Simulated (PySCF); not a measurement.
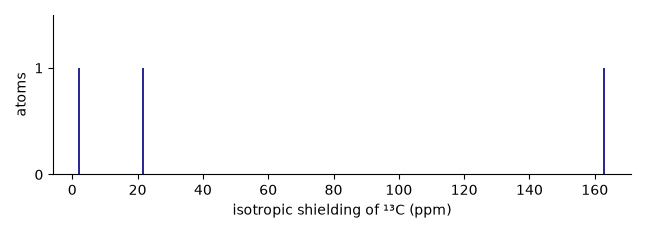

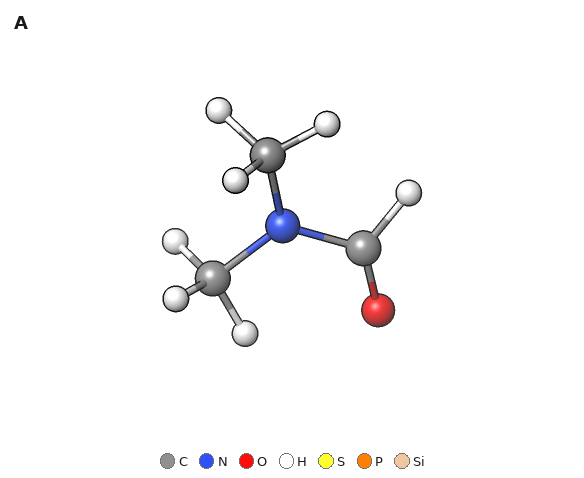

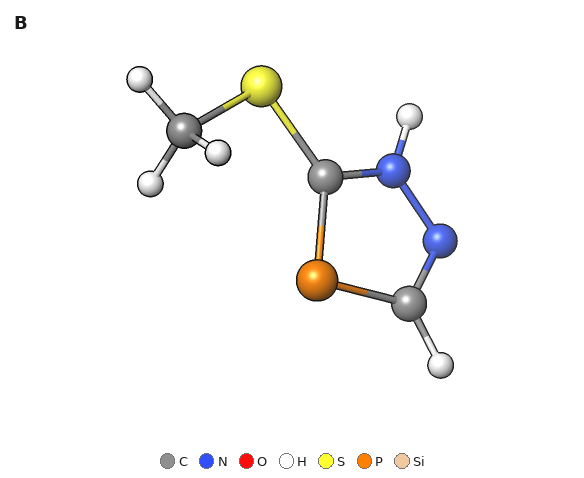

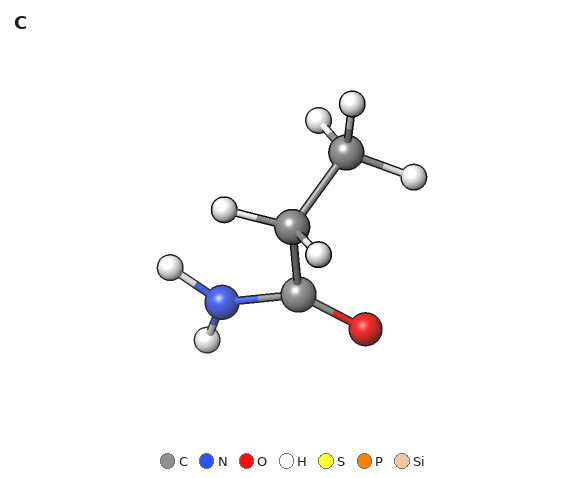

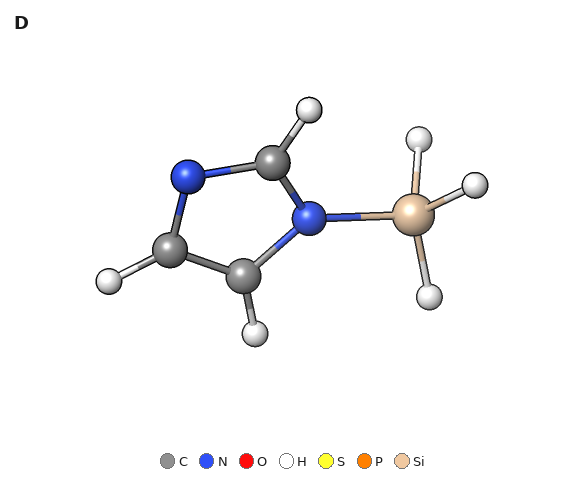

The sticks are computed shieldings of one of the molecules, for one fixed geometry (GFN2-xTB) with near-equal lines merged to their mean. Low shielding means a high chemical shift. Method: GIAO PBE0/pcSseg-1 NMR shielding, non-relativistic, gas phase (PySCF 2.14.0).

Which molecule gives this pattern?

B, `CSc1[nH]ncp1`. Its 3 C atoms give lines at 2.2, 21.5, 162.9 ppm.

The geometry is semi-empirical. Around P such bond lengths and angles can be off by a tenth of an ångström or more and by several degrees, and values that hang on the shape move with them.

Timing: 4 timed runs behind this (PBE0/pcSseg-1 NMR shielding; inputs of 12 atoms) took 25 to 51 s of wall time each, on one thread (processor not recorded).
